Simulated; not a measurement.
# Converging the field response of a RbMgF3 (001), MgF2 faces film, part 3 of 3

Aim: a convergence study of the equivalent conductor thickness of a RbMgF3 (001), MgF2 faces film, with the cost of each setting.

Plane-wave DFT, PBE, built-in PAW (the session's first sound run).

So far, equivalent conductor thickness p/(ε₀AE) (Å): step 2 (run, setting first choice, PBE) 5.95; step 17 (run, box 26.1 Å (run 9), PBE) 5.95; step 18 (single point, box 26.1 Å (run 4), PBE) 5.95; step 19 (LDA) 6.01; step 20 (r2SCAN) 5.74.

## (21) Run, box 26.1 Å (run 11)

This step: plane-wave DFT, PBE, norm-conserving.

File input.yaml:

```yaml
crystal:
  lattice:
    - [4.06, 0.0, 0.0]
    - [0.0, 4.06, 0.0]
    - [0.0, 0.0, 26.12]
  atoms:
    - { symbol: Mg, position: [0.5, 0.5, 0.3445635528] }
    - { symbol: F, position: [0.0, 0.5, 0.3445635528] }
    - { symbol: F, position: [0.5, 0.0, 0.3445635528] }
    - { symbol: Rb, position: [0.0, 0.0, 0.4222817764] }
    - { symbol: F, position: [0.5, 0.5, 0.4222817764] }
    - { symbol: Mg, position: [0.5, 0.5, 0.5] }
    - { symbol: F, position: [0.0, 0.5, 0.5] }
    - { symbol: F, position: [0.5, 0.0, 0.5] }
    - { symbol: Rb, position: [0.0, 0.0, 0.5777182236] }
    - { symbol: F, position: [0.5, 0.5, 0.5777182236] }
    - { symbol: Mg, position: [0.5, 0.5, 0.6554364472] }
    - { symbol: F, position: [0.0, 0.5, 0.6554364472] }
    - { symbol: F, position: [0.5, 0.0, 0.6554364472] }
kpoints:
  mp_grid: { grid: [6, 6, 1] }
hamiltonian:
  xc: pbe
  pseudopotentials: { kind: nc }
scf:
  occupations: { method: fixed }
  convergence: { dr2_threshold: 1.0e-10 }
efield:
  axis: 3
  dipole_correction: true
  ramp_position: 0.97
  ramp_width: 0.06
  amplitude: 0.1
output:
  write_potential: true
  write_density: true
  volumetric_format: npy
```

Started as:

```sh
> dft run input.yaml --threads 4 --pin off --max-ram 6144MiB --backend cpu --events-out ev --progress --plain --runs-dir out
```

Numbers of over 12 decimals in the logs are rounded to 6 here.

The program printed:

```text
[...]
Crystal: 13 atoms, lattice volume = 430.552 Å³
Basis set: ecut = 1320 eV, 46563 PW (Γ)
Bands: 65, of which v1, the nominal top of the filled ones, is band 52 counted from 1 (51 counted from 0)
Symmetry: 8 space group operations
k-points: 10 of 36
[...]
k-point 0: bands = [... 48 lower, -3.3446, -3.3446, -3.1251, -3.1251, 2.3660, 2.9729, 3.6530, 4.6946, ... 9 higher]
  k-point 1: bands = [... 48 lower, -3.4187, -3.3380, -3.2062, -3.1991, 2.6405, 3.2588, 3.9182, 4.9848, ... 9 higher]
  k-point 2: bands = [... 48 lower, -3.4891, -3.3747, -3.3048, -3.1980, 3.3719, 3.9986, 4.6766, 5.7276, ... 9 higher]
  k-point 9: bands = [... 48 lower, -3.1431, -3.0701, -3.0428, -2.7047, 5.3612, 5.9132, 6.9769, 6.9769, ... 9 higher]
[key lines of the parts left out:]
SCF converged after 12 iterations
Free energy (F): -11806.128074 eV
Fermi energy:    -2.704656 eV
Dipole field:    D = 0.022768 V/Å  (p = 0.054173 e·Å, saw-weighted, corrected)
```

Elapsed: 80 s, on 4 threads of AMD EPYC 7R43, shared host; peak memory 3.7 GiB.

The dipole corresponds to a conductor 5.947 Å thick, +0.01 % from the first choice, at 7.8 times its CPU time.

## (22) Run, box 26.1 Å (run 12)

This step: plane-wave DFT, PBE, JTH PAW.

input.yaml: that of step 21 with these lines changed.

```diff
@@ -23,3 +23,3 @@
   xc: pbe
-  pseudopotentials: { kind: nc }
+  pseudopotentials: { kind: paw, source: jth }
 scf:
```

The program printed:

```text
[...]
k-point 0: bands = [... 48 lower, -3.2131, -3.2131, -2.9993, -2.9993, 2.4865, 3.0971, 3.7681, 4.8125, ... 9 higher]
  k-point 1: bands = [... 48 lower, -3.2873, -3.2069, -3.0800, -3.0733, 2.7613, 3.3832, 4.0331, 5.1023, ... 9 higher]
  k-point 2: bands = [... 48 lower, -3.3603, -3.2492, -3.1777, -3.0661, 3.4929, 4.1236, 4.7916, 5.8453, ... 9 higher]
  k-point 9: bands = [... 48 lower, -3.0104, -2.9515, -2.9106, -2.5830, 5.4818, 6.0384, 7.1228, 7.1228, ... 9 higher]
[key lines of the parts left out:]
SCF converged after 12 iterations
Free energy (F): -18786.126221 eV
Fermi energy:    -2.583037 eV
Dipole field:    D = 0.022636 V/Å  (p = 0.053859 e·Å, saw-weighted, corrected)
```

It took 99 s on 4 threads; peak memory 4.8 GiB.

The dipole corresponds to a conductor 5.912 Å thick, -0.57 % from the first choice, at 9.7 times its CPU time.

## (23) The series together

Times are for 4 threads of AMD EPYC 7R43, shared host. Results by setting:

| no. | setting | equivalent conductor thickness p/(ε₀AE) (Å) | time | memory (GiB) |
| --- | --- | --- | --- | --- |
| 1 | first choice | 5.946 | 12 s | 0.99 |
| 2 | cutoff 250 eV | 5.925 | 4.9 s | 0.62 |
| 3 | cutoff 330 eV | 5.940 | 7.2 s | 0.77 |
| 4 | cutoff 600 eV | 5.947 | 17 s | 1.5 |
| 5 | mesh 1x1 | 6.374 | 1.7 s | 0.46 |
| 6 | mesh 2x2 | 5.955 | 2.7 s | 0.72 |
| 7 | mesh 3x3 | 5.946 | 3.4 s | 0.72 |
| 8 | mesh 12x12 | 5.946 | 31 s | 1.4 |
| 9 | vacuum 10 Å | 5.945 | 6.8 s | 0.79 |
| 10 | vacuum 14 Å | 5.946 | 8.4 s | 0.88 |
| 11 | vacuum 26 Å | 5.945 | 14 s | 1.2 |
| 12 | field 0.005 V/Å | 5.946 | 11 s | 0.99 |
| 13 | field 0.03 V/Å | 5.946 | 10 s | 0.97 |
| 14 | field 0.3 V/Å | 5.949 | 11 s | 1.00 |
| 15 | SCF threshold 1e-04 eV | 5.956 | 9.5 s | 1.0 |
| 16 | SCF threshold 1e-06 eV | 5.946 | 14 s | 1.00 |
| 17 | SCF threshold 1e-08 eV | 5.946 | 12 s | 1.00 |
| 18 | LDA, built-in PAW (420 eV) | 6.009 | 11 s | 0.96 |
| 19 | r2SCAN, built-in PAW (500 eV) | 5.736 | 20 s | 1.7 |
| 20 | PBE, norm-conserving (1320 eV) | 5.947 | 80 s | 3.7 |
| 21 | PBE, JTH PAW (1500 eV) | 5.912 | 99 s | 4.8 |

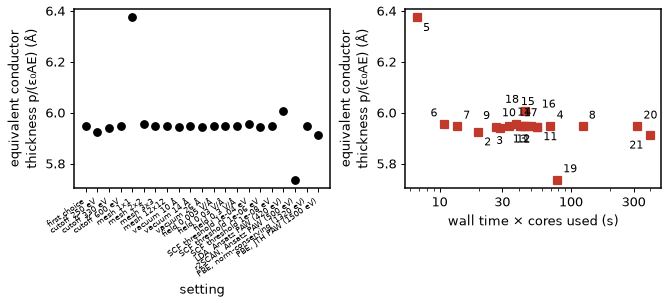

The series as plots; the last panel sets the first result against cost, with the runs numbered as in the table.

## (24) Results

* equivalent conductor thickness, first choice: 5.946 Å
* equivalent conductor thickness, cutoff 600 eV: 5.947 Å
* equivalent conductor thickness, mesh 1x1: 6.374 Å
* equivalent conductor thickness, vacuum 26 Å: 5.945 Å
* equivalent conductor thickness, LDA, built-in PAW (420 eV): 6.009 Å
* equivalent conductor thickness, r2SCAN, built-in PAW (500 eV): 5.736 Å

What this shows: The first choice gives 5.95 Å. Numerical settings off by more than 1 % against it: mesh 1x1 (+7.2 %). The cheapest single change that stays within 0.5 % is mesh 2x2, at 24 % of the CPU time. Functionals and files move it by +1.0 % (LDA, built-in PAW (420 eV)), -3.5 % (r2SCAN, built-in PAW (500 eV)), under 0.1 % (PBE, norm-conserving (1320 eV)) and -0.6 % (PBE, JTH PAW (1500 eV)). The film is symmetric and its atoms are held, so the dipole is the electronic response to the field alone. Times of a few seconds on a shared host rank the settings only roughly. In 2 runs of the series (cutoff 250 eV and vacuum 10 Å) the program warns that electrons reach the sawtooth's ramp, which makes dipole and work function less sure.

[Logs are printed without paths, hosts, clocks, repeated set-up lines and the standing remarks that a program may print on its own settings, such as how far it seeks lower states.]

[Hosts, paths, dates, database ids (printed as entryN), source tags and the programs' standing remarks are cut or masked in the printed files.]

[Maps of the electrostatic potential energy from the program leave out the sawtooth potential of an applied field or a dipole correction, so their vacuum need not be flat; planar profiles and work functions include it.]
